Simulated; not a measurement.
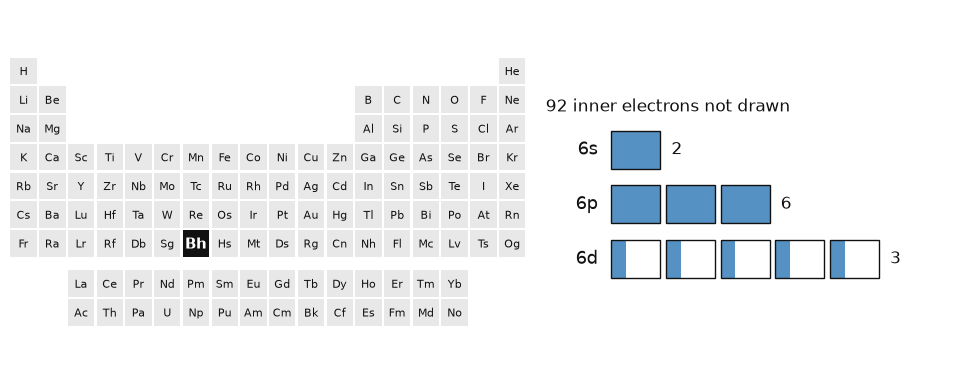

*Left, the place of bohrium in the periodic table; right, the outer shells as the input fills them: a box for each of the 2l + 1 orbitals, shaded by the share of the shell that is filled, with the electron count at the right.*

Atomic calculation, with input and output: Bh⁴⁺

The bohrium ion Bh⁴⁺ in the configuration [Rn] 5f14 6d3 (open shells shared over both j by 2j + 1). Computed at this level: Dirac Kohn-Sham, BLYP, spin-unpolarised, spherical densities, finite nucleus (the in-house radial solver).

Results in brief:

```
                       quantity                      value
                        outcome                  converged
                   total energy        −41790.9641 hartree
                 kinetic energy         56862.9020 hartree
        electron–nucleus energy       −112995.2998 hartree
                 Hartree energy         14982.4696 hartree
    exchange–correlation energy        −641.035792 hartree
radius at density 0.001 e/bohr³                  3.44 bohr
                 SCF iterations                         15
                       hardware  1 CPU thread, shared host
```

Input file:
```
Z 107
configuration [Rn] 5f14 6d3
relativity Dirac
functional b88,lyp
spin unpolarised
j_filling average
nucleus finite rms 5.9733 fm
c 137.035999084
```

Energies in input and log are in hartree, lengths in bohr (the nuclear radius in fm).

Output:
```
1s1/2   1   2.0000       -6221.70054446
2s1/2   1   2.0000       -1237.64033058
2p1/2   1   2.0000       -1203.14075924
2p3/2   1   4.0000        -894.73090617
3s1/2   1   2.0000        -328.13421223
3p1/2   1   2.0000        -311.53364116
3p3/2   1   4.0000        -237.75733759
3d3/2   1   4.0000        -211.70287652
3d5/2   1   6.0000        -198.38513174
4s1/2   1   2.0000         -92.10529964
4p1/2   1   2.0000         -84.12597981
4p3/2   1   4.0000         -63.50381859
4d3/2   1   4.0000         -51.01559325
4d5/2   1   6.0000         -47.52881814
4f5/2   1   6.0000         -31.09184679
4f7/2   1   8.0000         -30.08674607
5s1/2   1   2.0000         -23.71552664
5p1/2   1   2.0000         -20.25459137
5p3/2   1   4.0000         -14.58011058
5d3/2   1   4.0000          -9.52878105
5d5/2   1   6.0000          -8.70687536
5f5/2   1   6.0000          -2.91921269
5f7/2   1   8.0000          -2.76823935
6s1/2   1   2.0000          -5.07705297
6p1/2   1   2.0000          -3.92819950
6p3/2   1   4.0000          -2.88615815
6d3/2   1   1.2000          -1.59898030
6d5/2   1   1.8000          -1.51231209
Etot -41790.9640807916
Ekin 56862.90195766916
Encl -112995.29981939535
Eh 14982.469572670281
Exc -641.0357917356888
err 1.111329008646783e-08
it 15
```

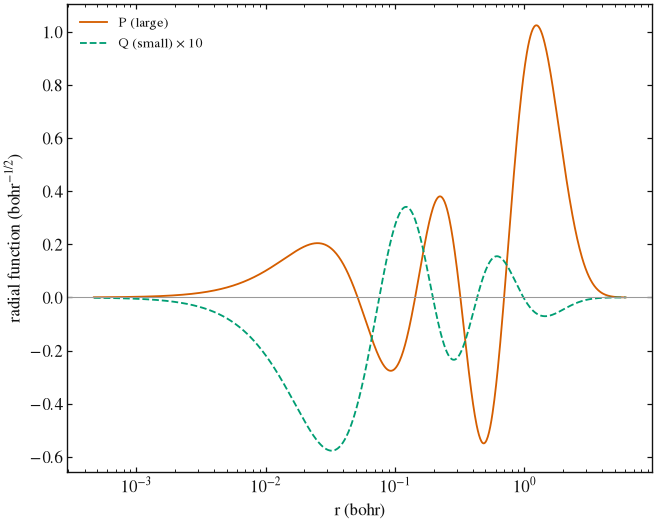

*The large and small radial components of one occupied spinor.*

It is 6p3/2. The spinor has κ = −2: the large component has l = 1 and 4 radial nodes (r = 0.0515, 0.143, 0.321 and 0.698 bohr), the small one has l = 2. The small component carries 0.035 % of the norm; ⟨r⟩ = 1.37 bohr and the eigenvalue is −78.5 eV. The nodes of P give n − l − 1 and its extent picks the shell; Q has as many nodes as P for κ < 0 and one more for κ > 0.

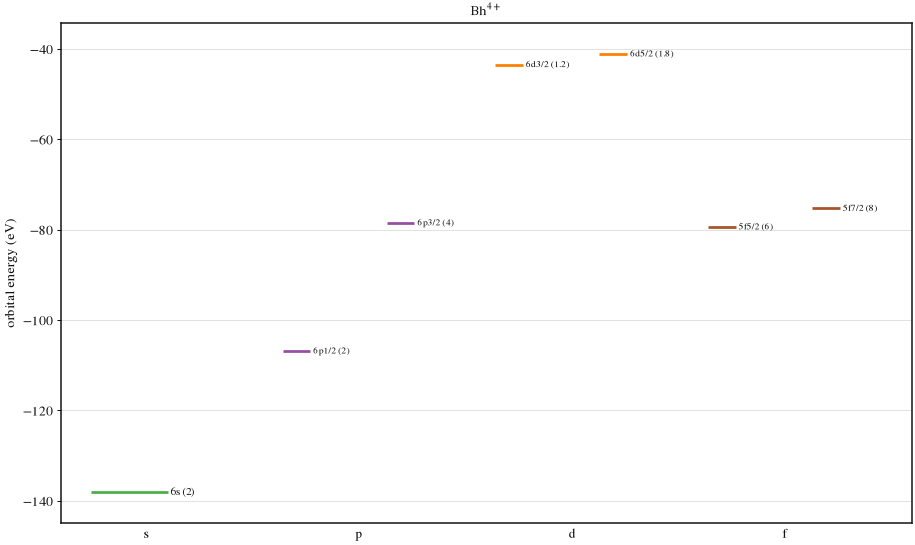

*The outer levels are drawn (occupations in brackets, the lower j at the left of each column).*

The highest occupied level is 6d5/2 at −41.2 eV. The highest 6 occupied levels, from the top down, are 6d5/2 (−41.2 eV), 6d3/2 (−43.5 eV), 5f7/2 (−75.3 eV), 6p3/2 (−78.5 eV), 5f5/2 (−79.4 eV), 6p1/2 (−106.9 eV). Spin-orbit splittings: 6d 2.36 eV, 5f 4.11 eV, 6p 28.4 eV.

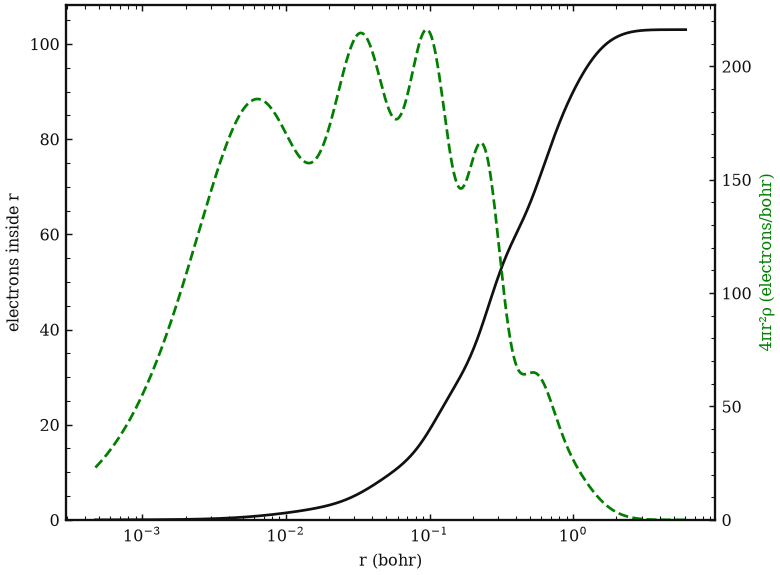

*The number of electrons inside radius r (solid) and the radial density 4πr²ρ (dashed).*

The count levels off at 103 electrons. Half of them lie within 0.304 bohr, 90 % within 1.12 bohr and 99 % within 2.19 bohr. The radial density has minima at 0.0145, 0.0586, 0.166 and 0.454 bohr, where the count stands at 2.2, 10.7, 30.4 and 63.6; these part the shells that the density resolves.

Run time: the run behind this took 0.19 s on one thread (processor not recorded).
